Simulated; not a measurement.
## Run report: SiC, single-point calculation

System: SiC (Cmcm, 4 atoms in the cell).
Method: DFT r2SCAN, scalar-relativistic, plane waves, PAW, spin-polarised.

The structure was made by swapping elements on the sites of another compound; it need not be a known phase. It belongs to a series of runs on one base structure; here: CrB type (Cmcm, No. 63). Figures and captions count atoms from 1; the log counts them from 0 in places.

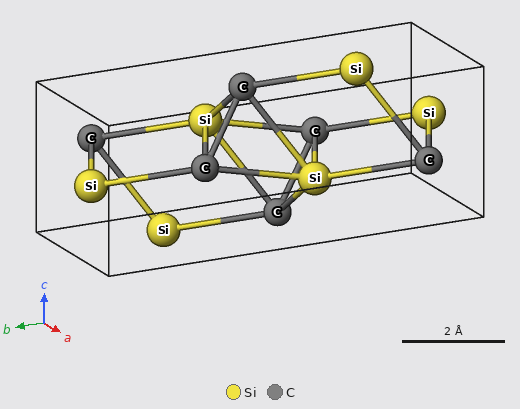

The structure as given in the input (ball-and-stick view of the cell 2 times as large as that of the calculation, set on its symmetry axes, seen at an oblique angle).

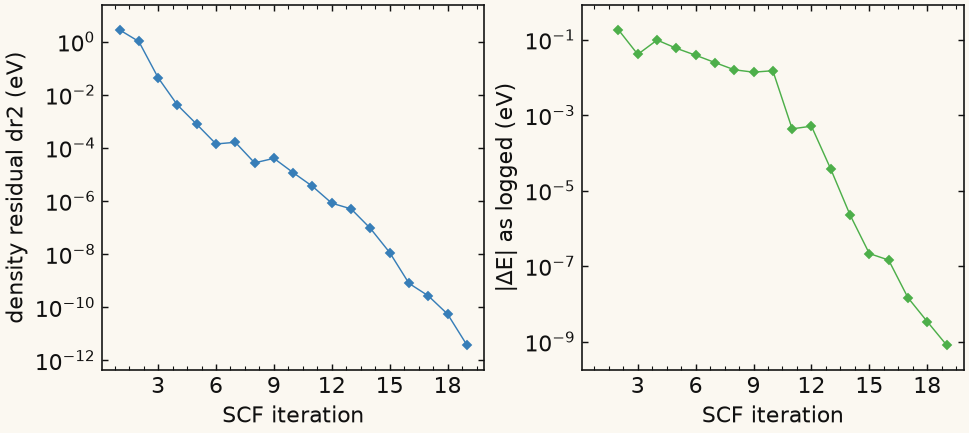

Convergence of the self-consistent field: density residual dr2 and size of the energy change against the SCF iteration. The residual falls almost steadily, with no more than small rises.

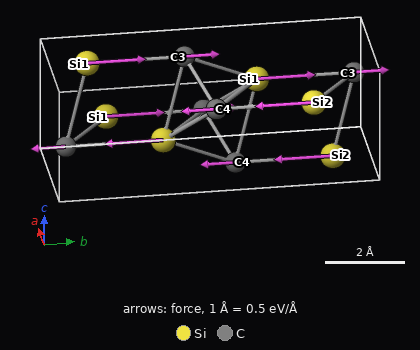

Forces on the atoms as pink arrows (ball-and-stick view of the cell 2 times as large as that of the calculation, set on its symmetry axes, seen at an oblique angle; atoms are numbered from 1 in the order of the input). The largest act on Si1, Si2 (0.78 eV/Å); C3, C4 (0.47 eV/Å). The geometry is not a stationary point of this energy.

These pictures come from the run below.

The input:
```yaml
crystal:
  lattice:
    - [1.5746186512, -4.1546525898, 0.0]
    - [1.5746186512, 4.1546525898, 0.0]
    - [0.0, 0.0, 3.127958672]
  atoms:
    - { symbol: Si, position: [0.854, 0.146, 0.75] }
    - { symbol: Si, position: [0.146, 0.854, 0.25] }
    - { symbol: C, position: [0.55, 0.45, 0.75], spin: 1.0 }
    - { symbol: C, position: [0.45, 0.55, 0.25], spin: 1.0 }
basis:
  ecutwfc: 500
kpoints:
  mp_grid: { grid: [6, 6, 6] }
hamiltonian:
  xc: r2scan
scf:
  occupations: { method: gaussian, width: 0.1 }
  lower_state_search: "off"
output:
  forces: true
  stress: true
  eigenvalues: true
  populations: true
magnetization:
  spin_polarized: true
```

Command:
```bash
dft run input.yaml --threads 1 --pin off --max-ram 3072MiB --backend cpu --events-out ev --progress --plain --runs-dir out
```

What the program printed:
```
Engine: dft, aarch64-unknown-linux-gnu
Pseudopotentials: kind: paw
Pseudopotential: Si, paw, valence charge 4, recommended cutoff 500 eV (meta_gga), Si.paw
Pseudopotential: C, paw, valence charge 4, recommended cutoff 500 eV (meta_gga), C.paw
Functional definition: r2SCAN
  parameter k0 = 0.174
  parameter k1 = 0.065
  parameter a1 = 4.9479
  exchange = r2scan_x(k0 = k0, k1 = k1, a1 = a1)
  correlation = r2scan_c
Crystal: 4 atoms, lattice volume = 40.926 Å³
Basis set: ecut = 500 eV, 1021 PW (Γ), exchange–correlation on 144×144×96 points (64 copies of the dense FFT grid, shifted against one another)
Bands: 13, of which v1, the nominal top of the filled ones, is band 8 counted from 1 (7 counted from 0)
Symmetry: 8 space group operations
Space group: Cmcm (ITA 63), of the structure as read, at distance tolerance 3.4e-5 Å
Magnetic group: BNS 63.457 (UNI 555), of the structure as read, at distance tolerance 3.4e-5 Å
k-points: 52 of 216
Non-local potential: Si, projectors of the file, l = 0: 2, l = 1: 2, l = 2: 2
Non-local potential: C, projectors of the file, l = 0: 2, l = 1: 2, l = 2: 1
PAW form: soft (Blöchl's): semilocal exchange-correlation on the pseudo side does not see the compensation charge
PAW frozen core: Si, regenerated for the run's functional (the file was generated under x = pbe(κ = 0.804, μ = 0.2195149727645171), c = pbe(β = 0.06672455060314922))
PAW frozen core: C, regenerated for the run's functional (the file was generated under x = pbe(κ = 0.804, μ = 0.2195149727645171), c = pbe(β = 0.06672455060314922))
PAW one-centre angular grid: Si, 302 points (default); XC on 160 Gauss nodes
PAW one-centre angular grid: C, 302 points (default); XC on 239 of its mesh's 2573 points in the sphere
Initial density: superposition of atomic densities (chi_scale 0.1, normalization cell)
Starting moments: Σ|m| = 2 μB on 2 of 4 sites
Initial wavefunctions: pseudopotential atomic-orbital guess
Functional: x = r2scan, c = r2scan; τ floored in thin density (d = 2e-4 eV/Å³)
SCF iter   1: F=-1770.810447 eV  HF=-1772.417280 eV  |F-HF|=1.61e0  |Δ(HF+E_count)|=         —  Δρ=5.21e-2 (↑2.37e-2 ↓5.21e-2)  dr2=2.80e0  dr2_τ=6.31e-2  dr2_m=2.62e-1  M=0.741 μB ∫|m|=0.769 μB  β_m=0.30  ethr=3.10e-3  ⟨swp⟩=5.3  Hψ=8343  notcnv=0
preconditioner: auto → none  [metal: Δε(μ)=0.060 eV  Ē_g=11.209 eV  σ=0.100 eV  W_gap=0.33  n_scr=8 (ndim 8)  ℏωp=23.2 eV  f_vac=0.000  D(μ)=1.64/eV (n_scr^D=12)  sad-step TF]
SCF iter   2: F=-1771.839373 eV  HF=-1772.233485 eV  |F-HF|=3.94e-1  |Δ(HF+E_count)|=   1.84e-1  Δρ=3.64e-2 (↑1.85e-2 ↓3.64e-2)  dr2=1.02e0  dr2_τ=4.13e-3  dr2_m=1.79e-1  M=0.554 μB ∫|m|=0.595 μB  β_m=0.30  ethr=3.10e-3  ⟨swp⟩=2.5  Hψ=3326  notcnv=0  defer=73  κ⁻¹=1.0e0(r=1)
SCF iter   3: F=-1772.368350 eV  HF=-1772.192266 eV  |F-HF|=1.76e-1  |Δ(HF+E_count)|=   4.12e-2  Δρ=2.14e-2 (↑2.14e-2 ↓1.87e-2)  dr2=4.41e-2  dr2_τ=5.30e-3  dr2_m=1.35e-1  M=0.394 μB ∫|m|=0.451 μB  β_m=0.30  ethr=3.10e-3  ⟨swp⟩=2.3  Hψ=2824  notcnv=0  defer=73  κ⁻¹=5.3e-3(r=2)
SCF iter   4: F=-1772.405522 eV  HF=-1772.291018 eV  |F-HF|=1.15e-1  |Δ(HF+E_count)|=   9.88e-2  Δρ=1.59e-2 (↑1.58e-2 ↓1.59e-2)  dr2=4.14e-3  dr2_τ=6.36e-4  dr2_m=9.31e-2  M=0.297 μB ∫|m|=0.358 μB  β_m=0.30  ethr=2.76e-4  ⟨swp⟩=3.0  Hψ=3480  notcnv=0  defer=77  κ⁻¹=3.9e-4(r=3)
SCF iter   5: F=-1772.425188 eV  HF=-1772.350706 eV  |F-HF|=7.45e-2  |Δ(HF+E_count)|=   5.97e-2  Δρ=1.29e-2 (↑1.29e-2 ↓1.28e-2)  dr2=7.78e-4  dr2_τ=3.73e-4  dr2_m=6.17e-2  M=0.231 μB ∫|m|=0.294 μB  β_m=0.30  ethr=2.59e-5  ⟨swp⟩=2.1  Hψ=2496  notcnv=0  defer=77  κ⁻¹=2.3e-4(r=4)
SCF iter   6: F=-1772.437480 eV  HF=-1772.389786 eV  |F-HF|=4.77e-2  |Δ(HF+E_count)|=   3.91e-2  Δρ=1.05e-2 (↑1.05e-2 ↓1.04e-2)  dr2=1.41e-4  dr2_τ=2.49e-4  dr2_m=4.07e-2  M=0.178 μB ∫|m|=0.243 μB  β_m=0.30  ethr=4.86e-6  ⟨swp⟩=2.1  Hψ=2574  notcnv=0  defer=77  κ⁻¹=5.0e-6(r=5)
SCF iter   7: F=-1772.445653 eV  HF=-1772.414779 eV  |F-HF|=3.09e-2  |Δ(HF+E_count)|=   2.50e-2  Δρ=8.65e-3 (↑8.35e-3 ↓8.65e-3)  dr2=1.63e-4  dr2_τ=1.76e-4  dr2_m=2.71e-2  M=0.133 μB ∫|m|=0.200 μB  β_m=0.30  ethr=8.82e-7  ⟨swp⟩=3.0  Hψ=2918  notcnv=0  defer=77  κ⁻¹=2.2e-6(r=6)
SCF iter   8: F=-1772.450932 eV  HF=-1772.430878 eV  |F-HF|=2.01e-2  |Δ(HF+E_count)|=   1.61e-2  Δρ=6.93e-3 (↑6.93e-3 ↓6.88e-3)  dr2=2.74e-5  dr2_τ=1.19e-4  dr2_m=1.79e-2  M=0.100 μB ∫|m|=0.167 μB  β_m=0.41  ethr=8.82e-7  ⟨swp⟩=2.7  Hψ=2793  notcnv=0  defer=77
Mixer restart at iter 8: flushing history
spin-set hold released at iteration 8 (site moments contracting): the magnetisation degrees of freedom join the quasi-Newton model from the next iteration; the mixer history was flushed
SCF iter   9: F=-1772.455197 eV  HF=-1772.444789 eV  |F-HF|=1.04e-2  |Δ(HF+E_count)|=   1.39e-2  Δρ=5.11e-3 (↑5.11e-3 ↓5.07e-3)  dr2=4.05e-5  dr2_τ=8.81e-5  dr2_m=9.71e-3  M=0.070 μB ∫|m|=0.131 μB  β_m=0.43  ethr=1.72e-7  ⟨swp⟩=3.2  Hψ=2939  notcnv=0  defer=78  κ⁻¹=1.0e0(r=1)
SCF iter  10: F=-1772.460629 eV  HF=-1772.459990 eV  |F-HF|=6.39e-4  |Δ(HF+E_count)|=   1.52e-2  Δρ=7.53e-4 (↑7.53e-4 ↓7.48e-4)  dr2=1.17e-5  dr2_τ=1.45e-6  dr2_m=2.05e-4  M=0.003 μB ∫|m|=0.033 μB  β_m=0.30  ethr=1.72e-7  ⟨swp⟩=4.2  Hψ=3482  notcnv=0  defer=78  κ⁻¹=2.0e-3(r=2)
SCF iter  11: F=-1772.460752 eV  HF=-1772.460429 eV  |F-HF|=3.23e-4  |Δ(HF+E_count)|=   4.38e-4  Δρ=5.28e-4 (↑5.28e-4 ↓5.28e-4)  dr2=3.57e-6  dr2_τ=2.03e-6  dr2_m=1.02e-4  M=0.005 μB ∫|m|=0.029 μB  β_m=0.30  ethr=7.34e-8  ⟨swp⟩=2.3  Hψ=2504  notcnv=0  defer=76  κ⁻¹=1.7e-3(r=3)
SCF iter  12: F=-1772.460964 eV  HF=-1772.460944 eV  |F-HF|=1.92e-5  |Δ(HF+E_count)|=   5.15e-4  Δρ=1.44e-4 (↑1.39e-4 ↓1.44e-4)  dr2=8.29e-7  dr2_τ=2.71e-7  dr2_m=7.31e-6  M=0.002 μB ∫|m|=0.009 μB  β_m=0.81  ethr=2.23e-8  ⟨swp⟩=3.3  Hψ=3013  notcnv=0  defer=76  κ⁻¹=1.3e-4(r=4)
SCF iter  13: F=-1772.460983 eV  HF=-1772.460982 eV  |F-HF|=7.05e-7  |Δ(HF+E_count)|=   3.77e-5  Δρ=5.45e-5 (↑5.16e-5 ↓5.45e-5)  dr2=5.06e-7  dr2_τ=2.84e-8  dr2_m=8.10e-7  M=0.000 μB ∫|m|=0.002 μB  β_m=0.30  ethr=5.18e-9  ⟨swp⟩=3.2  Hψ=2917  notcnv=0  defer=76  κ⁻¹=5.2e-5(r=5)
SCF iter  14: F=-1772.460984 eV  HF=-1772.460984 eV  |F-HF|=8.45e-9  |Δ(HF+E_count)|=   2.30e-6  Δρ=2.18e-5 (↑2.18e-5 ↓1.86e-5)  dr2=9.31e-8  dr2_τ=2.32e-9  dr2_m=1.00e-7  M=0.000 μB ∫|m|=0.001 μB  β_m=0.74  ethr=6.25e-10  ⟨swp⟩=6.8  Hψ=7741  notcnv=0  κ⁻¹=8.0e-6(r=6)
iter 15 did not close the SCF: its close was put off for a magnetic moment that had not settled (scf_convergence_deferred on its scf_iter line)
SCF iter  15: F=-1772.460985 eV  HF=-1772.460985 eV  |F-HF|=8.78e-8  |Δ(HF+E_count)|=   2.17e-7  Δρ=9.70e-6 (↑9.70e-6 ↓6.70e-6)  dr2=1.15e-8  dr2_τ=4.18e-10  dr2_m=1.75e-8  M=0.000 μB ∫|m|=0.000 μB  β_m=0.42  ethr=5.82e-10  ⟨swp⟩=5.9  Hψ=6492  notcnv=0  κ⁻¹=1.4e-6(r=7)
iter 16 did not close the SCF: its close was put off for a magnetic moment that had not settled (scf_convergence_deferred on its scf_iter line)
SCF iter  16: F=-1772.460985 eV  HF=-1772.460985 eV  |F-HF|=1.35e-8  |Δ(HF+E_count)|=   1.46e-7  Δρ=2.15e-6 (↑2.15e-6 ↓1.63e-6)  dr2=7.92e-10  dr2_τ=2.06e-11  dr2_m=9.18e-10  M=0.000 μB ∫|m|=0.000 μB  β_m=1.20  ethr=7.16e-11  ⟨swp⟩=2.0  Hψ=4927  notcnv=0  κ⁻¹=1.1e-7(r=8)
iter 17 did not close the SCF: its close was put off for a magnetic moment that had not settled (scf_convergence_deferred on its scf_iter line)
SCF iter  17: F=-1772.460985 eV  HF=-1772.460985 eV  |F-HF|=3.57e-9  |Δ(HF+E_count)|=   1.47e-8  Δρ=8.69e-7 (↑8.15e-7 ↓8.69e-7)  dr2=2.69e-10  dr2_τ=6.70e-12  dr2_m=1.41e-10  M=0.000 μB ∫|m|=0.000 μB  β_m=0.54  ethr=4.95e-12  ⟨swp⟩=1.0  Hψ=4468  notcnv=0  κ⁻¹=6.4e-8(r=8)
iter 18 did not close the SCF: its close was put off for a magnetic moment that had not settled (scf_convergence_deferred on its scf_iter line)
SCF iter  18: F=-1772.460985 eV  HF=-1772.460985 eV  |F-HF|=7.49e-10  |Δ(HF+E_count)|=   3.42e-9  Δρ=4.44e-7 (↑3.11e-7 ↓4.44e-7)  dr2=5.51e-11  dr2_τ=5.42e-13  dr2_m=2.45e-11  M=0.000 μB ∫|m|=0.000 μB  β_m=0.45  ethr=1.68e-12  ⟨swp⟩=1.0  Hψ=3939  notcnv=0  κ⁻¹=3.3e-7(r=8)
SCF iter  19: F=-1772.460985 eV  HF=-1772.460985 eV  |F-HF|=3.30e-11  |Δ(HF+E_count)|=  8.20e-10  Δρ=1.48e-7 (↑8.50e-8 ↓1.48e-7)  dr2=3.79e-12  dr2_τ=6.84e-14  dr2_m=3.29e-12  M=0.000 μB ∫|m|=0.000 μB  ethr=1.00e-12  ⟨swp⟩=1.0  Hψ=3876  notcnv=0
WARN: the starting moments were not kept: the SCF closed with an absolute magnetisation of 4.1e-6 μB, where they sum to 2 μB in size (2 sites). That is at most 0.1 of that sum. Measured as dr2_m measures the in/out step, that magnetisation stands 2.1e-12 eV from none, at or under the dr2_threshold of 1.0e-7 eV: it is no larger than a step whose dr2_m would equal this threshold. The system may hold no moment; this SCF shows only that its start led to no more than that. To try another start: raise the starting moments (crystal.atoms[].spin, magnetization.per_species, magnetization.initial_magnetization, or on a non-collinear deck that types none of these the spinor_matrix: blocks that start its atoms; where the total moment is fixed, keep their sum and leave initial_magnetization as it is; typed ones take the place of any that the run laid by itself, positive ones on a crystal's lanthanoids without a Hubbard term where scf.initial_density.shell_occupations: [] is typed) or, if the notice of its spin-set hold's release reads "site moments contracting" or "site moments show no strong build", lengthen the hold (scf.mixing.spin_hold: { on: { confirm: 4 } }). Each may lead to a state that holds a moment. A second SCF, from the converged charge density, with the starting moments and any scf.initial_density.shell_occupations laid on it anew, would have followed, and was not run: the deck does not ask for one (magnetization.retry_lost_moments is false, the default). To let it run, set magnetization.retry_lost_moments: true and run the deck again, where that key's refused combinations let it; where memory then withholds it, that run's warning says so.
SCF 1 converged in 19 iterations: F = -1772.460985 eV  dr2 = 3.79e-12
  greatest PAW one-centre occupation: 0.715 electrons in one spin orbital (limit 2), on the Si atom at site 1 (counted from 0), in its partial waves of l = 0
this state was not tested for a lower state beside it, because the mixer in use, unlike msr1, does not test its closes by its own steps (another_mixer; see scf.mixing.algorithm and scf.lower_state_search)
SCF converged after 19 iterations
Magnetization: 0.0000 μB (8.0000 up, 8.0000 down)
Absolute magnetization: 0.0000 μB (∫|ρ↑−ρ↓|, with the PAW one-centre terms)
Spin contamination: 0.0000 ħ² per cell (⟨S²⟩ above its minimum at these occupations)
Per-site moments (μB) at R_I (Å): [(-5.845989965070615e-8, 0.9344594976219843), (-5.845989966686601e-8, 0.9344594976219843), (-3.871314856764143e-7, 0.7305416796206843), (-3.871314856789459e-7, 0.7305416796206843)]
Free energy (F): -1772.460985 eV
Harris-Foulkes:  -1772.460985 eV  (|F-HF|=3.30e-11)
Internal energy: -1772.455918 eV  (E = F + TS)
E sigma→0 (E₀):  -1772.458451 eV
Entropy (-TS):   -0.005067 eV (-1.267 meV/atom)
Fermi energy:    11.663618 eV
--- Per-component energies (eV) ---
  E_band       = 67.657778
  E_kinetic    = 250.097427
  E_local      = -164.784991  (includes V_loc(G=0)·N_el)
  E_nonlocal   = 102.785585
  E_hartree    = 56.068109
  E_xc         = -196.966585
  E_vxc        = -231.747658  (∫ρ·V_xc dr)
  E_paw        = -1236.220980  (= ΣΔE_a)
  E_vpaw       = -13.089115  (= ΣTr[D̂ρ^β])
  E_aug_tail   = 0.000015  (compensation charges beyond the density's cutoff)
  E_vtau       = 12.260299  (kinetic-family band-sum trace: ∫τ·v_τ [+ j·A + Jᵃ·Aᵃ] dr)
  E_ewald      = -583.232084
  E_core_change = -0.202413  (= ΣΔE_core)
  E_smearing   = -0.005067  (= −TS)
  E_closure    = -0.000000  (closes the sum)
  Σ components = -1772.460985   (vs F -1772.460985, Δ=0.00e0)
--- Forces (eV/Å), atoms counted from 1 ---
  atom   1  Si     0.00000000     0.77908081     0.00000000
  atom   2  Si    -0.00000000    -0.77908081    -0.00000000
  atom   3  C     -0.00000000     0.47312262     0.00000000
  atom   4  C      0.00000000    -0.47312262    -0.00000000
  max |Σ_I F_I| component: 1.11e-16 eV/Å
--- Stress (GPa, compression-positive) ---
       -6.037051       0.000000      -0.000000
        0.000000      15.377829       0.000000
       -0.000000       0.000000      -9.167052
  P = ⅓ Tr σ = 0.0579 GPa (0.579 kbar)
--- Band table (eV; the first three rows and the last of 104) ---
  k-point 0 ↑: bands = ["-7.4452", "1.9199", "2.1954", "4.4326", "5.9906", "7.9449", "10.5877", "11.4052", "13.3319", "14.3100", "15.2050", "15.2597", "16.3811"]
  k-point 1 ↑: bands = ["-7.0583", "1.6479", "2.5295", "2.5829", "6.3712", "10.6179", "10.6614", "11.6086", "11.7523", "12.1109", "14.4285", "15.2075", "17.6231"]
  k-point 2 ↑: bands = ["-5.9038", "-1.3997", "3.4911", "3.7117", "7.4920", "8.1834", "8.6141", "11.2076", "12.2061", "14.1763", "14.6405", "15.2955", "17.9728"]
  k-point 51 ↓: bands = ["-3.4651", "-3.4651", "1.4796", "1.4796", "8.9142", "8.9142", "11.7447", "11.7447", "13.3478", "13.3478", "17.3460", "17.3460", "17.8636"]
--- Löwdin populations: 4 sites ---
  site symbol       q [e]    m [muB]
     0     Si      3.3912     0.0000
     1     Si      3.3912     0.0000
     2      C      4.4603    -0.0000
     3      C      4.4603    -0.0000
  spilling = 0.018568 (of n_electrons = 16.000000)
```

File populations.tsv:
```
# site	symbol	l	j	q_up	q_dn
# orbitals = lowdin
# n_electrons = 16.000000
# spilling = 0.018568
0	Si	0_3S	-	0.722875	0.722875
0	Si	1_3P	-	0.972707	0.972707
1	Si	0_3S	-	0.722875	0.722875
1	Si	1_3P	-	0.972707	0.972707
2	C	0_2S	-	0.717920	0.717920
2	C	1_2P	-	1.512226	1.512226
3	C	0_2S	-	0.717920	0.717920
3	C	1_2P	-	1.512226	1.512226
```

Summary:

```json
{"quantity": "outcome", "value": "converged"}
{"quantity": "space group (tolerance 0.01 Å)", "value": "Cmcm (63)"}
{"quantity": "electrons treated", "value": "16"}
{"quantity": "free energy", "value": "−1772.4610 eV"}
{"quantity": "Fermi energy", "value": "11.664 eV"}
{"quantity": "gap on the k-point mesh", "value": "none (metallic)"}
{"quantity": "net moment of the cell", "value": "0.00 μB"}
{"quantity": "integrated absolute moment", "value": "0.00 μB"}
{"quantity": "pressure", "value": "0.06 GPa"}
{"quantity": "largest force (length of the vector)", "value": "0.779 eV/Å"}
{"quantity": "hardware", "value": "1 thread of Arm Neoverse V2, 24 GiB of memory available, shared host"}
{"quantity": "wall time", "value": "23 s"}
{"quantity": "peak memory", "value": "0.48 GiB"}
```

The electronic state found may not be the lowest one. The program warns: some starting moments were not kept; the state was not tested for a lower one.
